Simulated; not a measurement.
```sh
dft run in.yaml --threads 2 --pin off --events-out ev --progress --plain --max-ram 4352MiB
```

```yaml
crystal:
  periodic: [false, false, false]
  atoms:
    - {symbol: B, position_ang: [0.729765, -0.832638, 0.046104]}
    - {symbol: N, position_ang: [0.198034, 0.413762, 0.365596]}
    - {symbol: Zn, position_ang: [-1.370161, 0.982973, -0.409502]}
    - {symbol: H, position_ang: [0.144003, -1.530392, -0.746176]}
    - {symbol: H, position_ang: [-2.668246, 1.422844, -1.068145]}
    - {symbol: H, position_ang: [0.707058, 0.977308, 1.030376]}
    - {symbol: H, position_ang: [1.753043, -1.222010, 0.542413]}
basis:
  gaussian: {orbitals: def2-TZVPP}
hamiltonian: {xc: {name: wB97M-V}}
```

Work out the structure from the coordinates.

It has 7 atoms: 1 boron, 4 hydrogen, 1 nitrogen and 1 zinc (BH4NZn). The point group is Cs. All atoms lie on one plane. Coordination: 1 B trigonal planar; 1 N trigonal planar; 1 Zn linear.

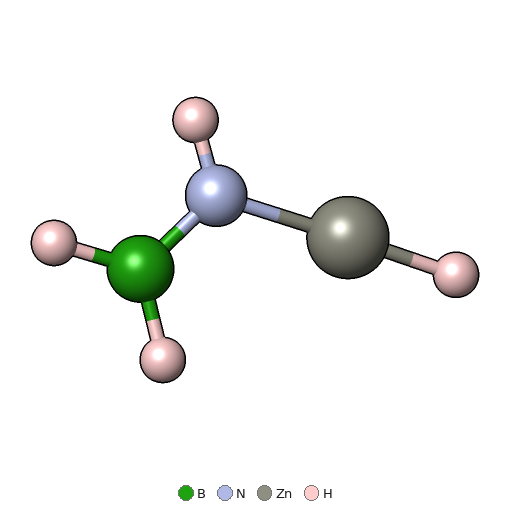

The wB97M-V/def2-TZVPP run behind this (7 atoms in its input) took 9.5 s on 2 threads of Arm Neoverse V1. The host was shared with other jobs. The program was a development build.
